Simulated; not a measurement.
```sh
dft run in.yaml --threads 2 --pin off --events-out ev --progress --plain --max-ram 4352MiB
```

```yaml
crystal:
  periodic: [false, false, false]
  atoms:
    - {symbol: B, position_ang: [0.315724, 0.872701, -0.205753]}
    - {symbol: C, position_ang: [0.780491, -0.631359, 0.006069]}
    - {symbol: O, position_ang: [-0.271906, -1.398486, 0.296335]}
    - {symbol: Mg, position_ang: [-1.685282, 0.071649, 0.223899]}
    - {symbol: H, position_ang: [1.039306, 1.773900, -0.473902]}
    - {symbol: H, position_ang: [-0.257034, 1.142460, 0.902806]}
    - {symbol: H, position_ang: [-0.545222, 0.765257, -1.142166]}
    - {symbol: H, position_ang: [-0.053152, -2.334340, 0.439071]}
basis:
  gaussian: {orbitals: def2-TZVPP}
total_charge: 1
hamiltonian: {xc: {name: wB97M-V}}
```

Describe the molecule in this file.

It has 8 atoms: 1 carbon, 4 hydrogen, 1 boron, 1 magnesium and 1 oxygen (CH4BMgO(+)). This geometry has Cs symmetry. Coordination, clear cases only: 1 O trigonal planar.

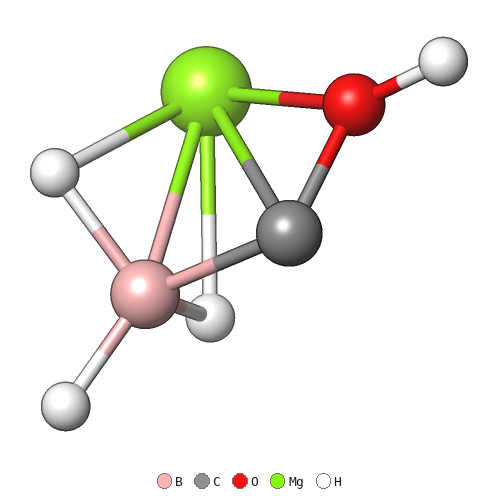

Cost: the wB97M-V/def2-TZVPP run behind this (8 atoms in its input) took 3.9 s of wall time on 2 threads of Intel Xeon 6975P-C. The host was shared, and the program was a development build.
